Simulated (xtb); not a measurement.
**CH10PSi3 (SMILES [SiH3]C([SiH3])[SiH2][PH]) at GFN2-xTB**

Aim: a structure relaxation of CH10PSi3. 

The calculation is run with xtb 6.7.1.

5 further runs of the same task are left out: 1 that didn't finish, 4 set aside as unsound or not needed.

### Step 1. Starting point

CH10PSi3: 15 atoms, total charge 0, spin state doublet. SMILES: `[SiH3]C([SiH3])[SiH2][PH]`. The coordinates come from a GFN2-xTB relaxation. This is one conformer, not always the lowest. The run starts from this shape.

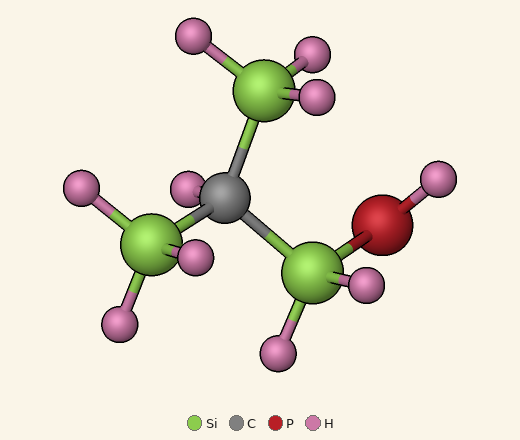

Viewed from a chosen angle; silicon green, carbon grey, phosphorus red, hydrogen pink.

### Step 2. A geometry optimisation at GFN2-xTB

start.xyz

```xyz
15

Si    -0.94136     0.70679     1.34036
C     -0.19495    -0.49470     0.06536
Si     1.25282    -1.51027     0.77030
Si     0.27455     0.36121    -1.57830
P     -1.53968     1.21964    -2.54143
H      0.03894     1.74144     1.67905
H     -2.13951     1.34380     0.78164
H     -1.31808    -0.02636     2.55086
H     -0.98656    -1.21018    -0.18070
H      2.35422    -0.61919     1.13573
H      1.71832    -2.47059    -0.23331
H      0.80187    -2.24441     1.95537
H      1.30181     1.37926    -1.32432
H      0.81783    -0.62301    -2.52314
H     -1.44021     2.44657    -1.89748
```

Started as:

```sh
xtb start.xyz -u 1 --opt vtight | tee start.out
```

What it wrote:

```text
* xtb version 6.7.1
[...]
          :  # basis functions                  54          :
[...]
          :  # electrons                        31          :
[...]
          :  Hamiltonian                  GFN2-xTB          :
[...]
          :  net charge                          0          :
          :  unpaired electrons                  1          :
[...]
   *** convergence criteria satisfied after 14 iterations ***
[...]
   *** GEOMETRY OPTIMIZATION CONVERGED AFTER 13 ITERATIONS ***
[...]
   *** convergence criteria satisfied after 3 iterations ***
[...]
         ::                     SUMMARY                     ::
         :::::::::::::::::::::::::::::::::::::::::::::::::::::
         :: total energy             -14.886477488624 Eh    ::
         :: gradient norm              0.000023445712 Eh/a0 ::
         :: HOMO-LUMO gap              3.753230050399 eV    ::
         ::.................................................::
         :: SCC energy               -15.026939539263 Eh    ::
         :: -> isotropic ES            0.035901797242 Eh    ::
         :: -> anisotropic ES          0.004992579150 Eh    ::
         :: -> anisotropic XC          0.008023793175 Eh    ::
         :: -> dispersion             -0.014361575628 Eh    ::
         :: repulsion energy           0.140462050639 Eh    ::
         :: add. restraining           0.000000000000 Eh    ::
         :: total charge               0.000000000000 e     ::
         :::::::::::::::::::::::::::::::::::::::::::::::::::::
[...]
        16        1.0000           -0.3405984              -9.2682 (HOMO)
        17                         -0.2026697              -5.5149 (LUMO)
[...]
     #   Z          covCN         q      C6AA      α(0)
     1  14 Si       3.749     0.458    98.009    18.948
     2   6 C        3.545    -0.312    28.362     7.796
     3  14 Si       3.760     0.453    98.087    18.954
     4  14 Si       3.764     0.459    97.936    18.939
     5  15 P        1.907    -0.243   192.063    26.181
     6   1 H        0.918    -0.114     6.092     3.860
     7   1 H        0.917    -0.111     5.979     3.824
     8   1 H        0.918    -0.112     5.987     3.827
     9   1 H        0.924     0.004     2.997     2.707
    10   1 H        0.918    -0.113     6.032     3.841
    11   1 H        0.918    -0.111     5.952     3.816
    12   1 H        0.918    -0.107     5.827     3.775
    13   1 H        0.917    -0.099     5.529     3.678
    14   1 H        0.917    -0.102     5.644     3.716
[...]
molecular dipole:
                 x           y           z       tot (Debye)
 q only:        0.465      -0.111       0.486
   full:        0.415      -0.062       0.567       1.793
molecular quadrupole (traceless):
[...]
          | TOTAL ENERGY              -14.886477488624 Eh   |
          | GRADIENT NORM               0.000023445712 Eh/α |
          | HOMO-LUMO GAP               3.753230050399 eV   |
           -------------------------------------------------
[...]
```

Standard error:

```text
normal termination of xtb
```

It also wrote xtbopt.xyz:

```text
15
 energy: -14.886477488624 gnorm: 0.000023445712 xtb: 6.7.1
Si          -0.94647676607421        0.70759713089024        1.33165121919851
C           -0.19425718940438       -0.49573372541940        0.06178847281847
Si           1.25343118435405       -1.50683155710196        0.77377049169143
Si           0.27939624875658        0.35739510933220       -1.58243718454966
P           -1.52322568796942        1.23693995879304       -2.54768850466177
H            0.02511303003086        1.75461775690465        1.65715124796260
H           -2.15406281160959        1.32788011884687        0.77448089210446
H           -1.30992215866246       -0.01973607828531        2.54965959820446
H           -0.98375089667265       -1.21344917295376       -0.18470891802589
H            2.35345402212829       -0.61287029344070        1.13649054907171
H            1.72112542211250       -2.47182517029607       -0.22434883841321
H            0.80109224706761       -2.23525098060061        1.96188625582401
H            1.31603004216207        1.36591329947069       -1.32762108889265
H            0.81272482374005       -0.63042412322102       -2.52890063515643
H           -1.45066150995936        2.43577772708119       -1.85118355717600
```

Run time: 0.43 s. Hardware: 1 thread of Intel Xeon at 2.70GHz, shared host.

Step by step:

```csv
step,energy from the first frame kept (eV)
0,0.0000
1,0.0000
2,0.0000
3,-0.0001
4,-0.0001
5,-0.0001
6,-0.0001
7,-0.0001
8,-0.0001
9,-0.0001
10,-0.0001
11,-0.0001
12,-0.0001
```

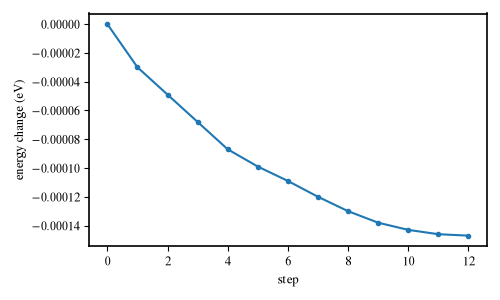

Energy along the run.

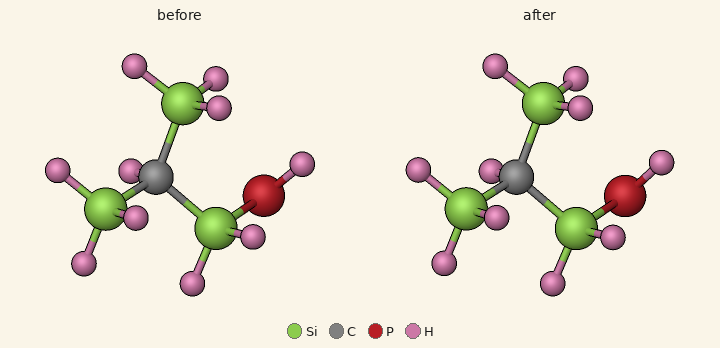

Before and after, at one scale.

After the run. Bond lengths: Si1–C2 1.904 Å, C2–Si3 1.904 Å, C2–Si4 1.912 Å, Si4–P5 2.226 Å, Si1–H6 1.465 Å, Si1–H7 1.467 Å, Si1–H8 1.464 Å, C2–H9 1.095 Å, Si3–H10 1.463 Å, Si3–H11 1.465 Å, Si3–H12 1.465 Å, Si4–H13 1.469 Å, Si4–H14 1.468 Å, P5–H15 1.388 Å. Some angles: Si1–C2–Si3 112.7°, Si1–C2–Si4 112.9°, Si3–C2–Si4 111.7°, C2–Si4–P5 110.4°, Si1–C2–H9 106.2°, Si3–C2–H9 106.5°, Si4–C2–H9 106.1°, C2–Si1–H6 109.7°, C2–Si1–H7 109.8°, C2–Si1–H8 109.8°.

### Step 3. Outcome

Level: GFN2-xTB.

| quantity | value |
| --- | --- |
| total energy at the end | -14.88648 Eh |
| dipole moment | 1.79 D |
| HOMO energy (partly filled) | -9.27 eV |
| LUMO energy | -5.51 eV |
| dispersion energy | -37.71 kJ/mol |
| mean polarisability (D4 model) | 126.2 bohr³ |

At the final geometry: Bond lengths: Si1–C2 1.904 Å, C2–Si3 1.904 Å, C2–Si4 1.912 Å, Si4–P5 2.226 Å, Si1–H6 1.465 Å, Si1–H7 1.467 Å, Si1–H8 1.464 Å, C2–H9 1.095 Å, Si3–H10 1.463 Å, Si3–H11 1.465 Å, Si3–H12 1.465 Å, Si4–H13 1.469 Å, Si4–H14 1.468 Å, P5–H15 1.388 Å. Some angles: Si1–C2–Si3 112.7°, Si1–C2–Si4 112.9°, Si3–C2–Si4 111.7°, C2–Si4–P5 110.4°, Si1–C2–H9 106.2°, Si3–C2–H9 106.5°, Si4–C2–H9 106.1°, C2–Si1–H6 109.7°, C2–Si1–H7 109.8°, C2–Si1–H8 109.8°. The optimisation took 13 steps and changed the energy by -0.000 eV.
